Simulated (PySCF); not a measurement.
## Electronic structure of CH8F2Si3 (SMILES FC(F)[SiH2][SiH2][SiH3]) in real space

Input

```
{"job": {"kind": "uv", "xc": "PBE0", "basis": "def2-SVPD", "nstates": 6, "ntriplets": 2}, "charge": 0, "multiplicity": 1}
F     -0.855557     1.830967    -0.665952
C     -1.758365     0.839012    -0.397031
F     -1.705308    -0.001762    -1.474437
Si    -1.235054    -0.111970     1.211214
Si     0.853950    -1.006041     0.739856
Si     2.021654    -0.008308    -1.007238
H     -2.752025     1.304255    -0.407314
H     -1.340607     0.938366     2.230271
H     -2.383589    -0.998945     1.430387
H      1.605971    -0.969182     2.008380
H      0.657022    -2.449494     0.509993
H      3.361470    -0.592941    -1.139212
H      2.194761     1.426366    -0.777738
H      1.334999    -0.200797    -2.283345
```

Launched as:

```sh
OMP_NUM_THREADS=1 python probes_run.py task.json out
```

Geometry: GFN2-xTB.

Theory: PySCF, PBE0/def2-SVPD, SCF density, gas phase.

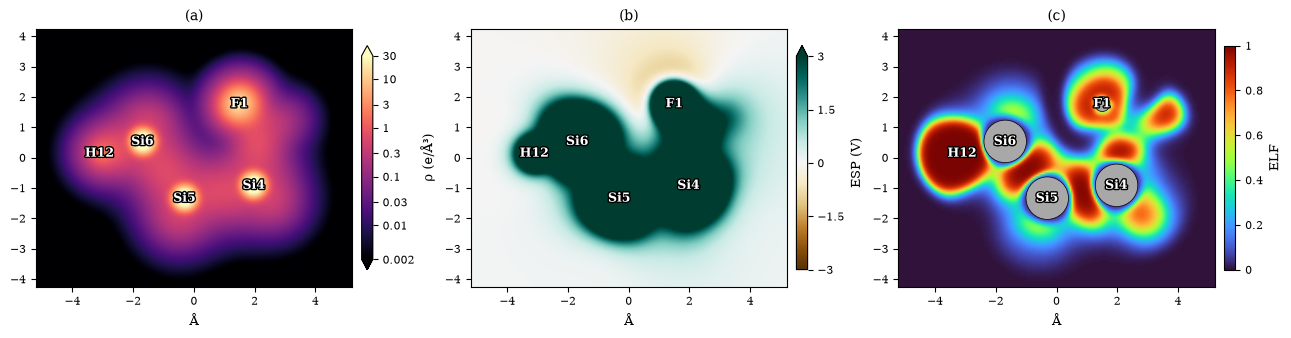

Figure 1. (a) electron density; (b) molecular electrostatic potential; (c) ELF on the plane of atoms Si4, Si5 and Si6. Grey discs cover the atomic cores in the ELF map.

**Describe what can be read from this map.**

- Atoms in the plane: F, Si and H.
- Si–Si (2.32 Å): ρ is about 0.65 e/Å³ halfway; the ELF peaks at about 1 between the atoms (a covalent bond).
- Si–H (1.47 Å): ρ at the midpoint is about 0.78 e/Å³; the ELF climbs to about 1 towards the hydrogen, as it does in any bond to H.
- The ELF also peaks beside F1, away from the bonds: lone-pair regions.
- In this plane, outside the dense part of the molecule, the potential is most negative (−0.9 V) near F1.

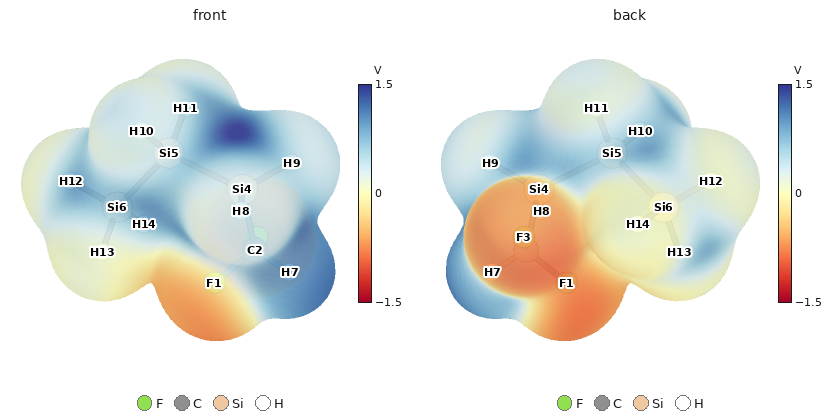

Figure 2. The molecular electrostatic potential painted on the density surface at 0.002 e/bohr³, seen from the front and from behind; red is negative and blue positive.

**Which sites attract a positive test charge, and which a negative one?**

A positive charge is drawn to the negative regions and a negative charge to the positive ones. The most negative region (about −0.9 V, or −21 kcal/mol for a unit charge) lies over F1 and F3, the most positive (about +1.4 V, or +32 kcal/mol for a unit charge) over Si4.

**How polar is the molecule by this calculation?**

Its dipole moment is 1.51 D.

Run time: the TDDFT PBE0/def2-SVPD run behind this (14 atoms in its input) needed 56 s of wall time on one thread of Arm Neoverse N1, with a peak memory of 0.8 GiB. The host was shared, so the time is rough.
